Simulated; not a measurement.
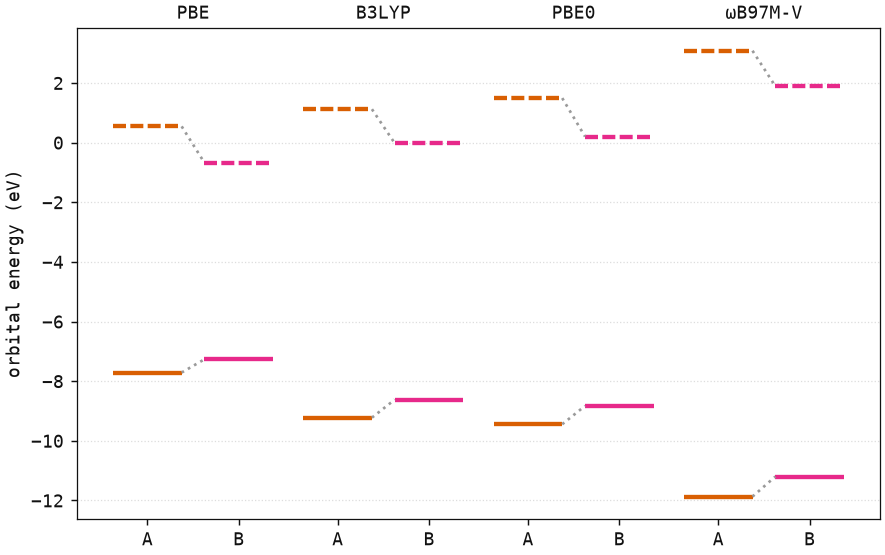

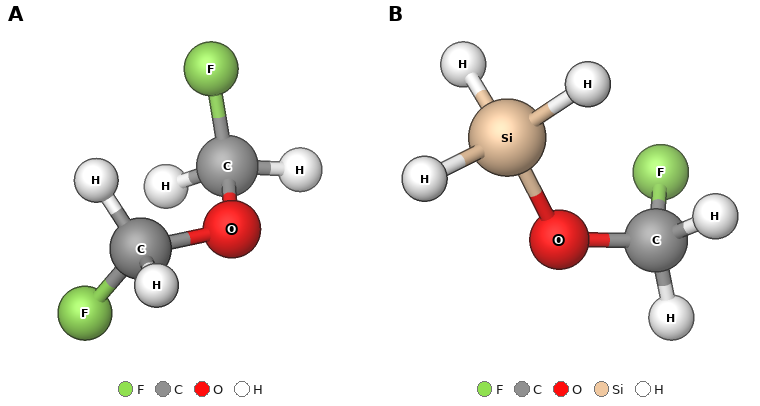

One change: A, C₂H₄F₂O (SMILES FCOCF), becomes B, CH₅FOSi (SMILES FCO[SiH3]). CH₂F (bound through C) on O is replaced by SiH₃. HOMO (solid) and LUMO (dashed) computed in def2-TZVPP at PBE0-D4/def2-TZVP geometries, both minima by their frequencies, gas phase. Empty levels above zero depend strongly on the basis.

**What does the change do to HOMO and LUMO?**

PBE: the HOMO rises by 0.44 eV, the LUMO falls by 1.22 eV, and the separation goes from 8.26 to 6.59 eV. B3LYP: the HOMO rises by 0.61 eV, the LUMO falls by 1.14 eV, and the separation goes from 10.35 to 8.60 eV. PBE0: the HOMO rises by 0.62 eV, the LUMO falls by 1.29 eV, and the separation goes from 10.94 to 9.03 eV. ωB97M-V: the HOMO rises by 0.67 eV, the LUMO falls by 1.19 eV, and the separation goes from 14.95 to 13.09 eV.

**Do the functionals agree on the effect?**

They agree on the direction for both levels; the HOMO shift lies between 0.44 and 0.67 eV and the LUMO shift between −1.29 and −1.14 eV, while the separations themselves differ by up to 6.7 eV between functionals.

Known limits of this run: one conformer of each flexible molecule.
